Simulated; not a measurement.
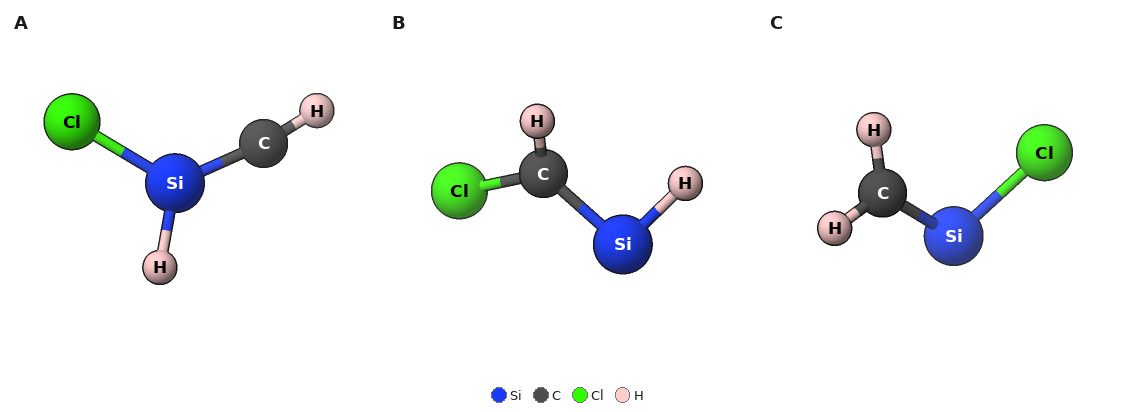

3 stationary structures of one formula. Charge 0, doublet. Geometries: PBE0-D4/def2-TZVP. Electronic energies: UHF-CCSD(T) (frozen core)/def2-TZVPP, without zero-point energy. No frequency run is at hand to confirm each as a minimum.

Which is lowest in energy, and by how much?

Answer. C is lowest (C1); A lies 96.4 kJ/mol above it (Cs), B lies 166.8 kJ/mol above it (C1).

The determinant isn't a pure spin state (⟨S²⟩ up to 1.11).

Run times: 3 timed runs behind this (CCSD(T)/def2-TZVPP; inputs of 5 atoms) needed 30 to 35 s of wall time each, on 2 threads of AMD EPYC 7B13. The hosts were shared, so the times are rough. The program was a development build.
